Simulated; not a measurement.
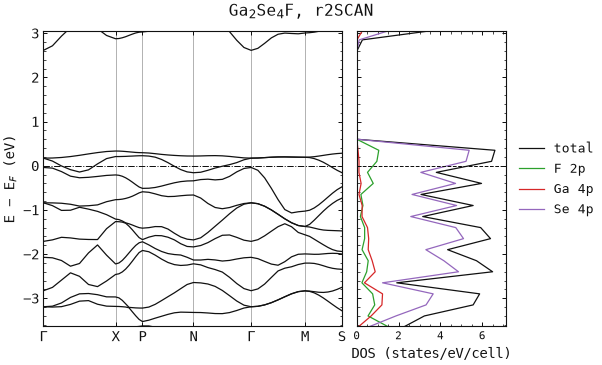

Band structure and density of states. Energies are counted from the Fermi level. The path runs straight from each named point to the next. The partial curves are projected on Löwdin-orthogonalised atomic shells.

Which Bravais lattice do the labels of the path belong to?

A body-centred tetragonal lattice: the path Γ–X–P–N–Γ–M–S runs through the special points of its Brillouin zone.

Structure: Ga₂Se₄F, space group I-4 (No. 82), 7 atoms in the cell.

Method: DFT with r2SCAN, PAW plane waves, no spin polarisation, 7×7×6 k mesh, 500 eV cutoff.

Is there a gap at the Fermi level?

A metal: 1 band crosses the Fermi level along this path.

The structure was built from a prototype or by substitution, so it need not be a known phase. The electron count is odd and the run has no spin polarisation, so a magnetic state may lie lower. The atoms aren't at rest in this cell (largest force 0.3 eV/Å), so the relaxed material can differ.

Cost: the run behind this (7 atoms in its input) needed 3.8 min (wall time) on one thread (processor not recorded). The program was a development build.
